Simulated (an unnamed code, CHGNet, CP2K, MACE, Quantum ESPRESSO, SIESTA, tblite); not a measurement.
# Which run comes nearest? Fluorite-type CdF2, an end member of the CaF2–CdF2 series (96 atoms)

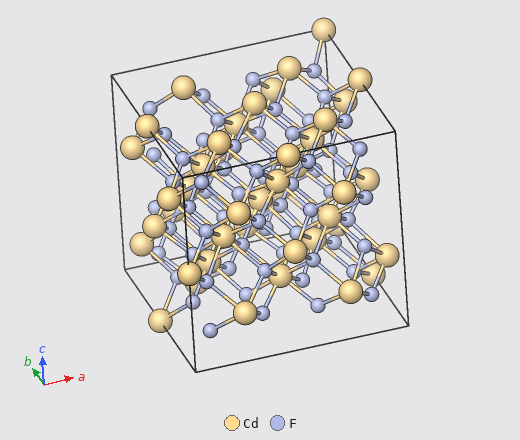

The cell (cadmium orange, fluorine light blue). Some periodic images of atoms are drawn too.

The cell holds 96 atoms: 32 Cd and 64 F. Cell: a = 10.780 Å, b = 10.780 Å, c = 10.780 Å, α = 90.0°, β = 90.0°, γ = 90.0°. It derives from CaF2 (fluorite-type), repeated 2×2×2. Fluorite-type CaF2, 2 x 2 x 2 conventional cells, 32 of 32 Ca sites given to Cd at random (x = 1.000), lattice by Vegard's rule (a = 5.39 Å); every coordinate displaced by a Gaussian of 0.09 Å. Then every atom was moved at random, 0.03 Å r.m.s. a Cartesian component.

Geometry: as built.

The reference, a calculation:

* method: Kohn-Sham DFT, PBE, PAW, plane waves (unnamed code); cutoff 420 eV, Γ point, fermi-dirac smearing of 0.05 eV; PAW set soft_2
* r.m.s. force component: 0.9946 eV/Å
* longest force: 5.518 eV/Å
* pressure: 9.47 GPa
* gap (highest filled to lowest empty level): 2.107 eV
* SCF cycles: 9
* time: 15 s on 8 threads of Arm Neoverse V2, shared host
* CPU time: 1.9 min

Runs, in no order:
A. MACE MPA-0 medium potential: machine-learned interatomic potential MACE MPA-0 medium, trained on PBE(+U) plane-wave data
B. SIESTA PBE, SZ, shift 0.02 Ry, mesh 500 Ry: Kohn-Sham DFT, PBE, PseudoDojo 0.4.1 norm-conserving pseudopotentials (converted to PSML), numerical atomic orbitals (SZ), diagonalisation
C. CP2K PBE, DZVP-MOLOPT-SR, 600/50 Ry, diagonalisation: Kohn-Sham DFT, PBE, GTH-PBE pseudopotentials, Gaussian and plane waves, DZVP-MOLOPT-SR-GTH, diagonalisation
D. QE PBE, sssp-1.3.0-efficiency, 60/480 Ry: Kohn-Sham DFT, PBE, SSSP efficiency 1.3.0 pseudopotentials, plane waves
E. MACE MP-0b2 small potential: machine-learned interatomic potential MACE MP-0b2 small, trained on PBE(+U) plane-wave data

Q: Order them from the smallest to the largest r.m.s. force difference.

D, A, E, C, B.

| run | Δ force, r.m.s. (meV/Å) | share of r.m.s. force (%) |
| --- | --- | --- |
| D. QE PBE, sssp-1.3.0-efficiency, 60/480 Ry | 35.3 | 3.55 |
| A. MACE MPA-0 medium potential | 51.4 | 5.16 |
| E. MACE MP-0b2 small potential | 79.1 | 7.96 |
| C. CP2K PBE, DZVP-MOLOPT-SR, 600/50 Ry, diagonalisation | 148 | 14.9 |
| B. SIESTA PBE, SZ, shift 0.02 Ry, mesh 500 Ry | 216 | 21.7 |

Machine-learned potentials mimic data converged in k, so the reference's own k-point error enters their differences. The electronic-structure runs sample only Γ, in a cell whose shortest periodic width is 11 Å.

[Hosts, paths, dates, database ids (printed as entryN), source tags and the programs' standing remarks are cut or masked in the printed files.]

[This study's Quantum ESPRESSO runs used version 7.5.]
